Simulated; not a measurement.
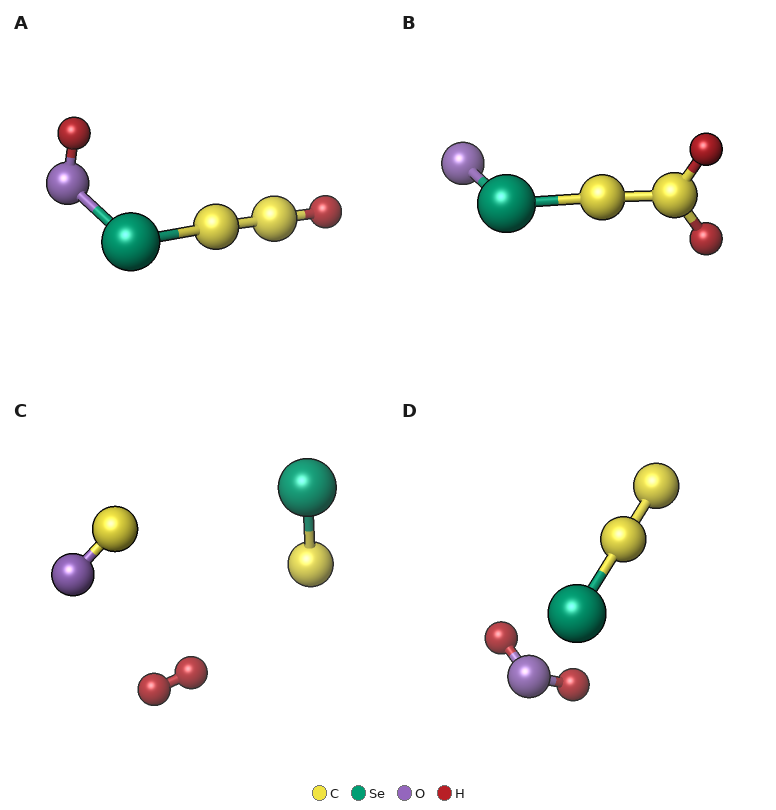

4 stationary structures of one formula. Geometries: PBE0-D4/def2-TZVP. Electronic energies: RHF-CCSD(T) (frozen core)/def2-TZVPP, without zero-point energy. No frequency run is at hand to confirm each as a minimum.

Question: Which is lowest in energy, and by how much?

Answer: A is lowest (C1); B lies 17.3 kcal/mol above it (Cs), C lies 20.7 kcal/mol above it (Cs), D lies 60.2 kcal/mol above it (Cs).

Run times: 4 timed runs behind this (CCSD(T)/def2-TZVPP; inputs of 6 atoms) needed 20 to 29 s of wall time each, on 2 threads of Intel Xeon 6975P-C. The hosts were shared, and the program was a development build.
